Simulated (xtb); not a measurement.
# Energy and gradient calculation of CH$_{8}$AsGaS (charge +1)

- system: CH$_{8}$AsGaS, charge +1, multiplicity 2
- method: GFN0-xTB (xtb 6.7.1)

The geometry is that of the parent species in another charge or spin state. The geometry comes from this level: GFN2-xTB.

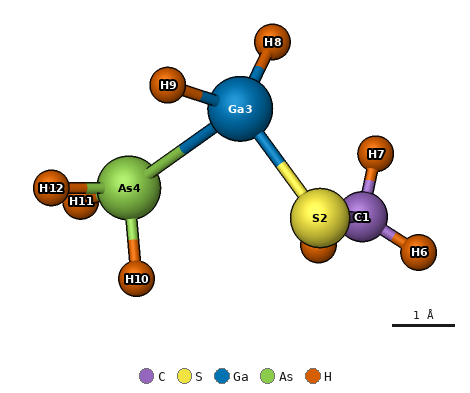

**Figure 1.** The structure (ball-and-stick view, seen at a tilt; atoms are numbered from 1 in the order of the input). Sticks mark near contacts. Bond lengths as drawn: As–Ga 2.89 Å, As–H 1.49 to 1.50 Å, C–H 1.08 to 1.09 Å, C–S 1.84 Å, Ga–H 1.57 Å and Ga–S 2.22 Å.

## The input (in.coord)
```
$coord angs
    -1.2704100     1.6514000     0.2083400  C
     0.2290000     1.6064600     1.2752900  S
     0.1902400    -0.6028900     1.5305500  Ga
     0.8725200    -1.2269600    -1.2043600  As
    -0.9989100     1.3794000    -0.8146800  H
    -1.6421300     2.6702700     0.2311800  H
    -2.0319900     0.9679000     0.5901000  H
    -1.2220600    -1.2902900     1.5193000  H
     1.4085600    -1.4293400     2.0650400  H
     1.5116200    -0.0199200    -1.8060900  H
     0.7453100    -1.8484100    -2.5657900  H
     2.2082500    -1.8576300    -1.0288900  H
$end
```

Hardware: 1 thread of Intel Xeon (Granite Rapids), 128 GiB of memory available, shared host.

Run as:
```bash
xtb in.coord --grad --json --gfn0 -c 1 -u 1 -P 1 > in.out 2> xtb.err
```

## Log
```
* xtb version 6.7.1
   ID    Z sym.   atoms
    1    6 C      1
    2   16 S      2
    3   31 Ga     3
    4   33 As     4
    5    1 H      5-12

           -------------------------------------------------
          |                Calculation Setup                |
           -------------------------------------------------

          program call               : xtb in.coord --grad --json --gfn0 -c 1 -u 1 -P 1
          coordinate file            : in.coord
          omp threads                :                     1

########################################################################
[WARNING] Please study the warnings concerning your input carefully
-1- prog_main_parseArguments: The use of '--gfn0' is discouraged, please use '--gfn 0' next time
########################################################################

           -------------------------------------------------
          |                 G F N 0 - x T B                 |
           -------------------------------------------------

      * Hamiltonian:
        H0-scaling (s, p, d)           2.000000    2.486800    2.270000
        zeta-weighting                 1.000000
      * Dispersion:
        s8                             2.850000
        a1                             0.800000
        a2                             4.600000
        s9                             0.000000
      * Repulsion:
        kExp                           1.500000
        rExp                           1.000000
      * Coulomb:
        alpha                          0.000000
        third order                    atomic
        anisotropic                    false
      * Polar bond correction:
        rad-shift                      0.053700
        strength                      -0.012900
        en-exp                         3.484700
        en-scale                       0.509700

          ...................................................
          :                      SETUP                      :
          :.................................................:
          :  # basis functions                  50          :
          :  # atomic orbitals                  47          :
          :  # shells                           27          :
          :  # electrons                        25          :
          :  electronic temp.          300.0000000     K    :
          :  accuracy                    1.0000000          :
          :  -> integral cutoff          0.2500000E+02      :
          :  -> integral neglect         0.1000000E-07      :
          ...................................................
  Checking positiv definite overlap ...  done.

         #    Occupation            Energy/Eh            Energy/eV
      -------------------------------------------------------------
         1        2.0000           -0.7476492             -20.3446
       ...           ...                  ...                  ...
         7        2.0000           -0.4941766             -13.4472
         8        2.0000           -0.4933293             -13.4242
         9        2.0000           -0.4891517             -13.3105
        10        2.0000           -0.4785004             -13.0207
        11        2.0000           -0.4511226             -12.2757
        12        1.9971           -0.4212202             -11.4620
        13        1.0029           -0.4101129             -11.1597 (HOMO)
        14                         -0.2338464              -6.3633 (LUMO)
        15                         -0.2277351              -6.1970
        16                         -0.2181827              -5.9371
        17                         -0.1777680              -4.8373
        18                         -0.1357543              -3.6941
       ...                                ...                  ...
        47                          2.4096315              65.5694
      -------------------------------------------------------------
                  HL-Gap            0.1762665 Eh            4.7965 eV
             Fermi-level            0.0000000 Eh            0.0000 eV

 EHT (total)                   0 d,  0 h,  0 min,  0.003 sec
 EHT setup                      ...        0 min,  0.000 sec (  1.804%)
 Coordination number            ...        0 min,  0.000 sec (  0.707%)
 EEQ model density              ...        0 min,  0.000 sec (  0.827%)
 D4 Dispersion                  ...        0 min,  0.000 sec (  2.719%)
 Integral evaluation            ...        0 min,  0.001 sec ( 30.921%)
 Cholesky factorization         ...        0 min,  0.000 sec (  1.208%)
 Zeroth order Hamiltonian       ...        0 min,  0.000 sec (  9.114%)
 Gradient calculation           ...        0 min,  0.002 sec ( 49.219%)

         :::::::::::::::::::::::::::::::::::::::::::::::::::::
         ::                     SUMMARY                     ::
         :::::::::::::::::::::::::::::::::::::::::::::::::::::
         :: total energy             -11.862879929934 Eh    ::
         :: gradient norm              0.034302366062 Eh/a0 ::
         :: HOMO-LUMO gap              4.796454685659 eV    ::
         ::.................................................::
         :: H0 energy                -13.248057484080 Eh    ::
         :: repulsion energy           0.093023768781 Eh    ::
         :: electrostat energy         1.295219234166 Eh    ::
         :: -> Gsolv                   0.000000000000 Eh    ::
         ::    -> Gsasa                0.000000000000 Eh    ::
         ::    -> Gshift               0.000000000000 Eh    ::
         :: dispersion energy         -0.003065448800 Eh    ::
         :: short-range corr.          0.000000000000 Eh    ::
         :: add. restraining           0.000000000000 Eh    ::
         :: total charge               1.000000000000 e     ::
         :::::::::::::::::::::::::::::::::::::::::::::::::::::

           -------------------------------------------------
          |                Property Printout                |
           -------------------------------------------------

    * Orbital Energies and Occupations

         #    Occupation            Energy/Eh            Energy/eV
      -------------------------------------------------------------
         1        2.0000           -0.7476492             -20.3446
         2        2.0000           -0.6410753             -17.4445
         3        2.0000           -0.6200367             -16.8721
         4        2.0000           -0.5356187             -14.5749
         5        2.0000           -0.5336319             -14.5209
         6        2.0000           -0.5134569             -13.9719
         7        2.0000           -0.4941766             -13.4472
         8        2.0000           -0.4933293             -13.4242
         9        2.0000           -0.4891517             -13.3105
        10        2.0000           -0.4785004             -13.0207
        11        2.0000           -0.4511226             -12.2757
        12        1.9971           -0.4212202             -11.4620
        13        1.0029           -0.4101129             -11.1597 (HOMO)
        14                         -0.2338464              -6.3633 (LUMO)
        15                         -0.2277351              -6.1970
        16                         -0.2181827              -5.9371
        17                         -0.1777680              -4.8373
        18                         -0.1357543              -3.6941
        19                         -0.1163252              -3.1654
        20                         -0.1047781              -2.8512
        21                         -0.1030114              -2.8031
        22                         -0.0979849              -2.6663
        23                         -0.0973898              -2.6501
        24                         -0.0850754              -2.3150
       ...                                ...                  ...
        47                          2.4096315              65.5694
      -------------------------------------------------------------
                  HL-Gap            0.1762665 Eh            4.7965 eV
             Fermi-level            0.0000000 Eh            0.0000 eV

     #   Z          covCN         q      C6AA      α(0)
     1   6 C        3.755    -0.424    33.437     8.344
     2  16 S        1.831     0.012   138.034    19.809
     3  31 Ga       3.317     0.575   238.521    33.821
     4  33 As       3.555    -0.101   239.836    28.137
     5   1 H        0.924     0.181     1.202     1.714
     6   1 H        0.925     0.233     0.945     1.520
     7   1 H        0.924     0.170     1.262     1.757
     8   1 H        0.900     0.005     2.985     2.703
     9   1 H        0.901     0.012     2.871     2.651
    10   1 H        0.972     0.100     1.782     2.086
    11   1 H        0.971     0.132     1.513     1.922
    12   1 H        0.973     0.105     1.737     2.060

 Mol. C6AA /au·bohr⁶  :       3429.629066
 Mol. C8AA /au·bohr⁸  :     199488.908204
 Mol. α(0) /au        :        106.524706

Wiberg/Mayer (AO) data.
largest (>0.10) Wiberg bond orders for each atom

 ---------------------------------------------------------------------------
     #   Z sym  total        # sym  WBO       # sym  WBO       # sym  WBO
 ---------------------------------------------------------------------------
     1   6 C    3.964 --     2 S    1.033     6 H    0.973     7 H    0.955
                             5 H    0.944
     2  16 S    1.703 --     1 C    1.033     3 Ga   0.557
     3  31 Ga   2.526 --     9 H    0.834     8 H    0.832     2 S    0.557
                             4 As   0.129
     4  33 As   2.982 --    12 H    0.956    10 H    0.953    11 H    0.926
                             3 Ga   0.129
     5   1 H    0.978 --     1 C    0.944
     6   1 H    0.990 --     1 C    0.973
     7   1 H    0.979 --     1 C    0.955
     8   1 H    0.865 --     3 Ga   0.832
     9   1 H    0.871 --     3 Ga   0.834
    10   1 H    0.972 --     4 As   0.953
    11   1 H    0.974 --     4 As   0.926
    12   1 H    0.972 --     4 As   0.956
 ---------------------------------------------------------------------------

Topologies differ in total number of bonds
Writing topology from bond orders to xtbtopo.mol

 dipole moment from electron density (au)
     X       Y       Z
  -0.1458   2.0995   1.2747  total (Debye):    6.254

           -------------------------------------------------
          | TOTAL ENERGY              -11.862879929934 Eh   |
          | GRADIENT NORM               0.034302366062 Eh/α |
          | HOMO-LUMO GAP               4.796454685659 eV   |
           -------------------------------------------------

------------------------------------------------------------------------
------------------------------------------------------------------------
 total:
 *  cpu-time:     0 d,  0 h,  0 min,  0.010 sec
 * ratio c/w:     1.000 speedup
 SCF:
 *  cpu-time:     0 d,  0 h,  0 min,  0.003 sec
 * ratio c/w:     1.000 speedup
```

## Standard error
```
normal termination of xtb
```

## Summary

- outcome: converged
- electrons treated: 25
- total energy: −11.862880 hartree
- dispersion energy: −0.003065 hartree
- basis functions: 50
- largest force: 1.058 eV/Å
- peak memory: 0.065 GiB
